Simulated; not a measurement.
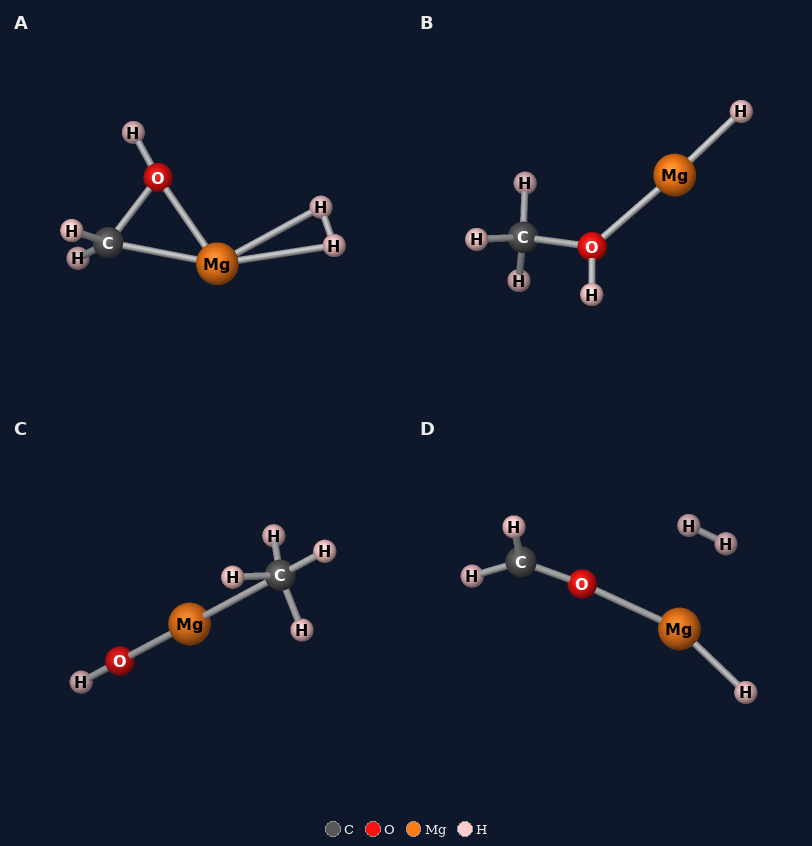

4 stationary structures of one formula. Charge +1, singlet. Geometries: PBE0-D4/def2-TZVP. Electronic energies: RHF-CCSD(T) (frozen core)/def2-TZVPP, without zero-point energy. No frequency run is at hand to confirm each as a minimum. Each is one conformer, not always the lowest.

Rank them by energy, lowest first.

Answer. C is lowest; B lies 0.724 eV above it (Cs), D lies 1.949 eV above it, A lies 2.475 eV above it (Cs).

Timing: 4 timed runs behind this (CCSD(T)/def2-TZVPP; inputs of 8 atoms) took 20 to 21 s of wall time each, on 2 threads of Intel Xeon Platinum 8488C. The hosts were shared, so the times are rough. The program was a development build.
